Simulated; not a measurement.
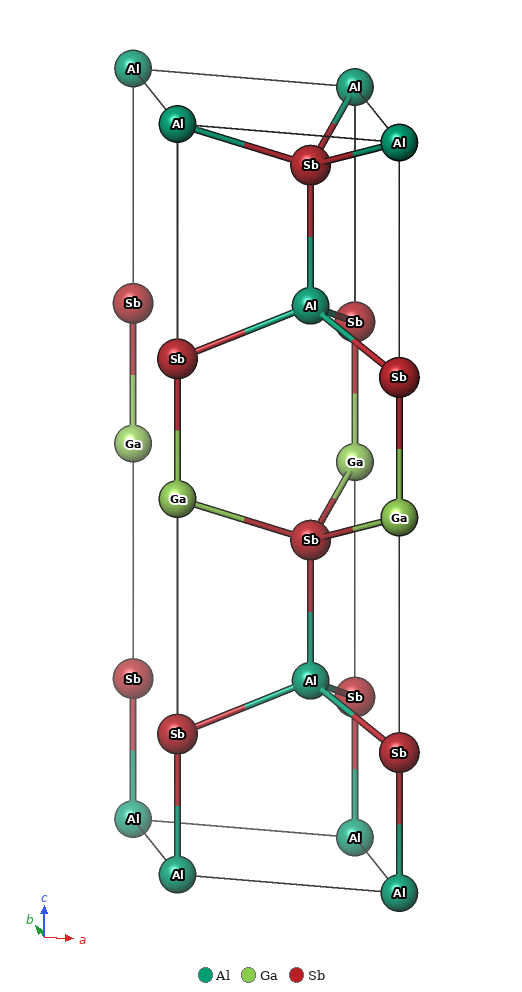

Drawn in the ball-and-stick manner and seen slightly off an axis. The conventional unit cell is outlined; an atom on or near a face, edge or corner is repeated at each equivalent position.

Al₃GaSb₄, space group P3m1 (No. 156), a = 4.39 Å, b = 4.39 Å, c = 14.45 Å, α = 90.00°, β = 90.00°, γ = 120.00°.

Computational set-up: unnamed code, DFT r2SCAN, scalar-relativistic, plane waves, PAW, wavefunction cutoff 500 eV, a 12×12×4 grid in reciprocal space, Gaussian smearing of 0.02 eV, no spin polarisation.

### Is it conducting or gapped at this level?

A semiconductor at this level, with a gap of 0.73 eV on the k-mesh (the true edges may lie between mesh points, so the gap can be somewhat smaller).

The cell started as a structure type filled with these elements by a generator (whether the compound takes this form wasn't checked). Earlier steps of the study, as a rule a relaxation of our own, may have changed the cell and positions, so they can lie some per cent off the listed ones. A calculation with the program used it as input.

Cost: the run behind this (8 atoms in its input, 3 SCF iterations) took 20 s of wall time on 4 threads of Intel Xeon 6975P-C (Granite Rapids), with a peak memory of 1.4 GiB. The host was shared, and the program was a development build.
